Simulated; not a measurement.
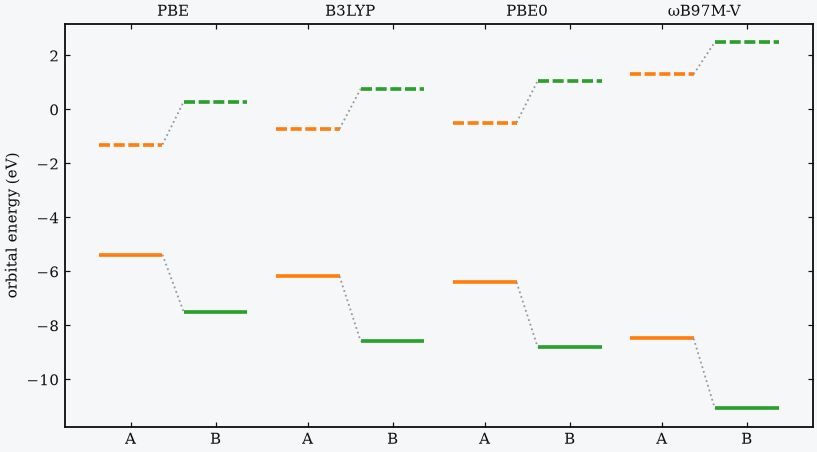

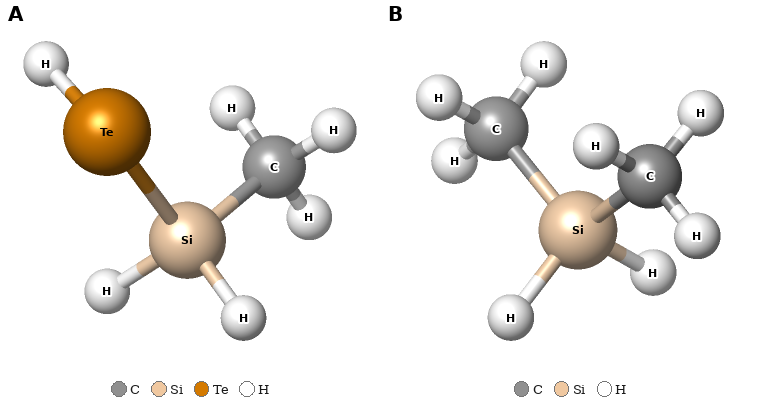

One change: A, CH₆SiTe (SMILES C[SiH2][TeH]), becomes B, C₂H₈Si (SMILES C[SiH2]C). TeH on Si is replaced by CH₃. HOMO (solid) and LUMO (dashed) computed in def2-TZVPP at PBE0-D4/def2-TZVP geometries, both minima by their frequencies, gas phase. Empty levels above zero depend strongly on the basis.

Q: What does the change do to HOMO and LUMO?

A: PBE: the HOMO falls by 2.12 eV, the LUMO rises by 1.59 eV, and the separation goes from 4.08 to 7.79 eV. B3LYP: the HOMO falls by 2.41 eV, the LUMO rises by 1.49 eV, and the separation goes from 5.46 to 9.36 eV. PBE0: the HOMO falls by 2.42 eV, the LUMO rises by 1.56 eV, and the separation goes from 5.91 to 9.89 eV. ωB97M-V: the HOMO falls by 2.60 eV, the LUMO rises by 1.19 eV, and the separation goes from 9.79 to 13.57 eV.

Q: Do the functionals agree on the effect?

A: They agree on the direction for both levels; the HOMO shift lies between −2.60 and −2.12 eV and the LUMO shift between 1.19 and 1.59 eV, while the separations themselves differ by up to 5.8 eV between functionals.

Caveats: core potentials past krypton; spin-orbit coupling is left out, and with Te it can shift these values.
